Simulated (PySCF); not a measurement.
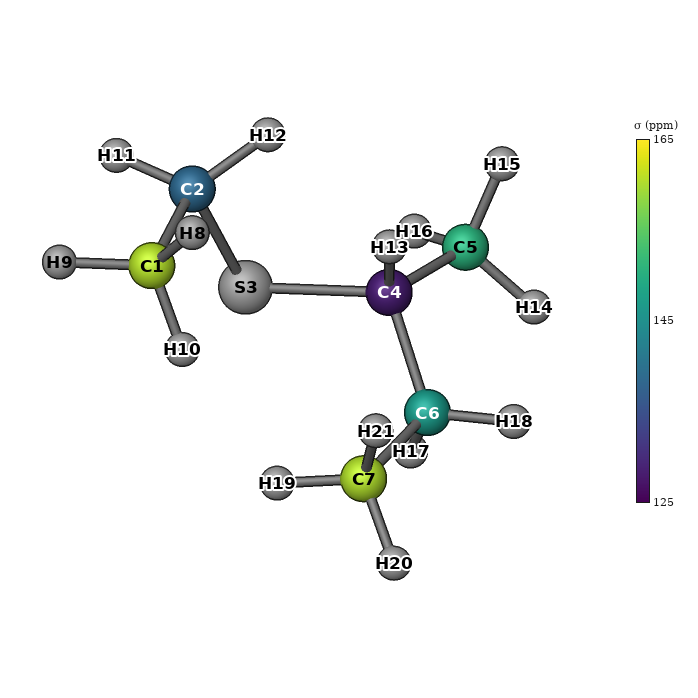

Atoms are coloured by their isotropic NMR shieldings (C only, the others grey). Geometry: a frame of a GFN2-xTB molecular-dynamics simulation, not a minimum. Properties computed with GIAO PBE0/pcSseg-1 NMR shielding, non-relativistic, gas phase (PySCF 2.14.0).

Q: Which C atom is the most shielded (lowest chemical shift)?

A: C1 (160.4 ppm).

Q: Which C atom is the least shielded (highest chemical shift)?

A: C4 (128.4 ppm).

Q: How wide is the range of C shifts?

A: 32.0 ppm.

List the isotropic NMR shieldings of the C atoms.

| atom | σ (ppm) |
| --- | --- |
| C1 | 160.4 |
| C2 | 138.5 |
| C4 | 128.4 |
| C5 | 150.7 |
| C6 | 146.9 |
| C7 | 160.2 |

The PBE0/pcSseg-1 NMR shielding run behind this (21 atoms in its input) took 48 s (wall time) on one thread of Intel Xeon Platinum 8259CL, with a peak memory of 0.87 GiB. The host was shared with other jobs, which can slow a run.
